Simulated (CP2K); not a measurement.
**PM3 run of BCl2F (dichlorofluoroborane)**

Aim: the energy change on altering one bond length of BCl2F (dichlorofluoroborane) at PM3, from 2 runs. 

Program for the calculation: CP2K 2026.2.

3 further runs of the same task are left out: 1 that didn't finish, 2 set aside as unsound or not needed.

**1. The structure to begin with**

BCl2F has 4 atoms, charge 0, and is taken as a singlet. SMILES: `FB(Cl)Cl`. The shape is that of a GFN2-xTB optimisation.

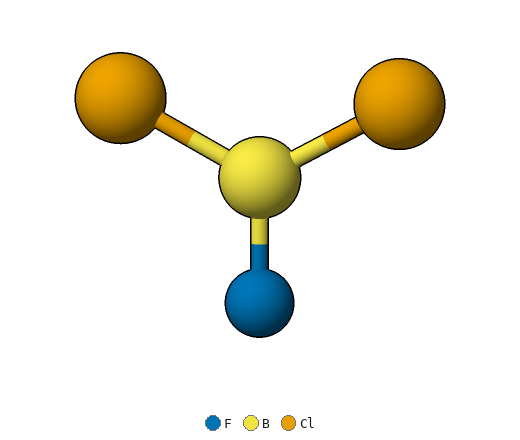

Viewed from a chosen angle; fluorine blue, boron yellow, chlorine amber.

**2. Energy and gradient at PM3**

molecule.pdb

```
HETATM    1 F    MOL A   1       0.115  -1.158  -0.773  1.00  0.00           F
HETATM    2 B    MOL A   1       0.005  -0.059  -0.043  1.00  0.00           B
HETATM    3 Cl   MOL A   1      -1.540   0.361   0.561  1.00  0.00          CL
HETATM    4 Cl   MOL A   1       1.420   0.856   0.255  1.00  0.00          CL
END
```

run.inp

```
&GLOBAL
    PROJECT_NAME run
    RUN_TYPE ENERGY_FORCE
    PRINT_LEVEL MEDIUM
&END GLOBAL

&FORCE_EVAL
    METHOD QS
    &DFT
        CHARGE 0
        MULTIPLICITY 1
        &QS
            METHOD PM3
            EPS_DEFAULT 1.0E-10
            &SE
                &COULOMB
                    CUTOFF [angstrom] 50
                    RC_RANGE [angstrom] 0
                &END COULOMB
                &EXCHANGE
                    CUTOFF [angstrom] 50
                    RC_RANGE [angstrom] 0
                &END EXCHANGE
            &END SE
        &END QS
        &POISSON
            PERIODIC NONE
            POISSON_SOLVER ANALYTIC
        &END POISSON
        &SCF
            SCF_GUESS ATOMIC
            EPS_SCF 1.0E-07
            MAX_SCF 100
            &DIAGONALIZATION
                ALGORITHM STANDARD
            &END DIAGONALIZATION
            &MIXING
                METHOD DIRECT_P_MIXING
                ALPHA 0.4
            &END MIXING
        &END SCF
        &PRINT
            &MOMENTS
                PERIODIC F
                REFERENCE COM
                MAX_MOMENT 1
            &END MOMENTS
            &MO ON
                ENERGIES T
                OCCUPATION_NUMBERS T
                NDIGITS 6
                &EACH
                    QS_SCF 0
                &END EACH
                ADD_LAST NUMERIC
            &END MO
            &HIRSHFELD OFF
            &END HIRSHFELD
        &END PRINT
    &END DFT
    &SUBSYS
        &CELL
            ABC [angstrom] 13 12 11.3
            PERIODIC NONE
        &END CELL
        &TOPOLOGY
            COORD_FILE_NAME molecule.pdb
            COORD_FILE_FORMAT PDB
            CONN_FILE_FORMAT OFF
            &CENTER_COORDINATES
            &END CENTER_COORDINATES
        &END TOPOLOGY
    &END SUBSYS
    &PRINT
        &FORCES ON
        &END FORCES
    &END PRINT
&END FORCE_EVAL
```

Launch:

```console
$ OMP_NUM_THREADS=1 cp2k.psmp run.inp > run.out
```

The log of the run, shortened:

```text
CP2K| version string:                                       CP2K version 2026.2
[...]
 GLOBAL| Method name                                                        CP2K
[...]
 GLOBAL| Run type                                                   ENERGY_FORCE
[...]
                             - Atoms:                                          4
[...]
                             - Spherical basis functions:                     16
[...]
 Number of electrons:                                                         24
[...]
     1 P_Mix/Diag. 0.40E+00    0.0     0.54647082       -38.9378882849 -3.89E+01
[...]
    22 DIIS/Diag.  0.91E-07    0.0     0.00000009       -41.7513547595 -8.53E-14
  *** SCF run converged in    22 steps ***
  Core-core repulsion energy [eV]:                           1170.01638956206125
  Core Hamiltonian energy [eV]:                             -1822.99715685250794
  Two-electron integral energy [eV]:                         -966.26274720562174
  Electronic energy [eV]:                                   -2306.12853045531892
  Total energy [eV]:                                        -1136.11214089325767
  Atomic reference energy [eV]:                              1129.23480490783481
  Heat of formation [kcal/mol]:                              -158.59514801334760
[...]
 SE_DIPOLE| Moment [Debye]         -0.03311806       0.38681052       0.28233471
 SE_DIPOLE| Derivative [a.u.]       0.00000000       0.00000000       0.00000000
 ENERGY| Total FORCE_EVAL ( QS ) energy [hartree]            -41.751354759545769
 FORCES| Atomic forces [hartree/bohr]
 FORCES|   Atom     x               y               z               |f|
 FORCES|      1  9.65019890E-04 -1.17369396E-02 -8.01092407E-03   1.42429603E-02
 FORCES|      2 -9.94040360E-04  1.17960558E-02  8.48246729E-03   1.45632174E-02
 FORCES|      3  1.17106980E-02  1.84327222E-03 -1.49867992E-03   1.19492318E-02
 FORCES|      4 -1.16816775E-02 -1.90238842E-03  1.02713670E-03   1.18800539E-02
 FORCES| Sum     1.11022302E-16  5.55111512E-17 -4.16333634E-16
 FORCES| Total atomic force                                       4.34443477E-16
[...]
```

It took 0.2 s on 1 thread of Arm Neoverse V2, shared host.

**3. The distorted shape, same level**

molecule.pdb

```
HETATM    1 F    MOL A   1       0.269  -1.199  -0.833  1.00  0.00           F
HETATM    2 B    MOL A   1       0.160  -0.101  -0.104  1.00  0.00           B
HETATM    3 Cl   MOL A   1      -1.540   0.361   0.561  1.00  0.00          CL
HETATM    4 Cl   MOL A   1       1.575   0.814   0.194  1.00  0.00          CL
END
```

calc.inp

```
&GLOBAL
 PROJECT calc
 RUN_TYPE ENERGY_FORCE
 PRINT_LEVEL MEDIUM
&END GLOBAL
&FORCE_EVAL
 METHOD QUICKSTEP
 &DFT
  CHARGE 0
  MULTIPLICITY 1
  # Quickstep
  &QS
   METHOD PM3
   EPS_DEFAULT 1.0E-10
   &SE
    &COULOMB
     CUTOFF [angstrom] 50
     RC_RANGE [angstrom] 0
    &END COULOMB
    &EXCHANGE
     CUTOFF [angstrom] 50
     RC_RANGE [angstrom] 0
    &END EXCHANGE
   &END SE
  &END QS
  # no periodic images
  &POISSON
   PERIODIC NONE
   POISSON_SOLVER ANALYTIC
  &END POISSON
  # SCF settings
  &SCF
   SCF_GUESS ATOMIC
   EPS_SCF 1.0E-07
   MAX_SCF 100
   &DIAGONALIZATION
    ALGORITHM STANDARD
   &END DIAGONALIZATION
   &MIXING
    METHOD DIRECT_P_MIXING
    ALPHA 0.4
   &END MIXING
  &END SCF
  # extra output
  &PRINT
   &MOMENTS
    PERIODIC F
    REFERENCE COM
    MAX_MOMENT 1
   &END MOMENTS
   &MO ON
    ENERGIES T
    OCCUPATION_NUMBERS T
    NDIGITS 6
    &EACH
     QS_SCF 0
    &END EACH
    ADD_LAST NUMERIC
   &END MO
   &HIRSHFELD OFF
   &END HIRSHFELD
  &END PRINT
 &END DFT
 &SUBSYS
  &CELL
   ABC [angstrom] 13.1 12 11.4
   PERIODIC NONE
  &END CELL
  &TOPOLOGY
   COORD_FILE_NAME molecule.pdb
   COORD_FILE_FORMAT PDB
   CONN_FILE_FORMAT OFF
   &CENTER_COORDINATES
   &END CENTER_COORDINATES
  &END TOPOLOGY
 &END SUBSYS
 &PRINT
  &FORCES ON
  &END FORCES
 &END PRINT
&END FORCE_EVAL
```

Launch:

```console
$ OMP_NUM_THREADS=1 cp2k.psmp -i calc.inp > calc.out 2>&1
```

The log of the run, shortened:

```text
CP2K| version string:                                       CP2K version 2026.2
[...]
 GLOBAL| Method name                                                        CP2K
[...]
 GLOBAL| Run type                                                   ENERGY_FORCE
[...]
                             - Atoms:                                          4
[...]
                             - Spherical basis functions:                     16
[...]
 Number of electrons:                                                         24
[...]
     1 P_Mix/Diag. 0.40E+00    0.0     0.56543244       -38.9906115468 -3.90E+01
[...]
    18 DIIS/Diag.  0.30E-07    0.0     0.00000003       -41.7391928444 -7.82E-14
  *** SCF run converged in    18 steps ***
  Core-core repulsion energy [eV]:                           1138.24600553700884
  Core Hamiltonian energy [eV]:                             -1823.35652172098162
  Two-electron integral energy [eV]:                         -901.34136433648905
  Electronic energy [eV]:                                   -2274.02720388922626
  Total energy [eV]:                                        -1135.78119835221742
  Atomic reference energy [eV]:                              1129.23480490783481
  Heat of formation [kcal/mol]:                              -150.96343111141857
[...]
 SE_DIPOLE| Moment [Debye]         -0.68892173       0.60047741       0.56294077
 SE_DIPOLE| Derivative [a.u.]       0.00000000       0.00000000       0.00000000
 ENERGY| Total FORCE_EVAL ( QS ) energy [hartree]            -41.739192844415498
 FORCES| Atomic forces [hartree/bohr]
 FORCES|   Atom     x               y               z               |f|
 FORCES|      1 -6.37771825E-03 -3.95320771E-03 -1.42521151E-03   7.63769396E-03
 FORCES|      2 -3.32549811E-02  1.90372638E-02  2.01179400E-02   4.32786632E-02
 FORCES|      3  5.41483992E-02 -1.30055498E-02 -2.02047938E-02   5.92404183E-02
 FORCES|      4 -1.45156999E-02 -2.07850638E-03  1.51206532E-03   1.47415086E-02
 FORCES| Sum     3.33066907E-16  3.88578059E-16 -1.66533454E-16
 FORCES| Total atomic force                                       5.38200579E-16
[...]
```

It took 0.2 s on 1 thread of Arm Neoverse V2, shared host.

**4. Results**

Level: PM3.

| quantity | value |
| --- | --- |
| first shape: total energy | -41.75135 Eh |
| first shape: dipole moment | 0.48 D |
| first shape: HOMO energy | -11.61 eV |
| first shape: heat of formation at this unrelaxed shape | -158.6 kcal/mol |
| first shape: largest force on an atom | 0.749 eV/Å |
| distorted shape: total energy | -41.73919 Eh |
| distorted shape: dipole moment | 1.07 D |
| distorted shape: HOMO energy | -11.48 eV |
| distorted shape: heat of formation at this unrelaxed shape | -151.0 kcal/mol |
| distorted shape: largest force on an atom | 3.046 eV/Å |
| energy change with the B2–Cl3 bond stretched from 1.711 to 1.883 Å | 0.331 eV |

With the B2–Cl3 bond stretched from 1.711 to 1.883 Å the energy rises by 0.33 eV (7.6 kcal/mol). The first shape isn't relaxed at this level, so the change isn't measured from a minimum. The largest force (first shape) is 0.75 eV/Å: the shape isn't a stationary point for this species at this level.
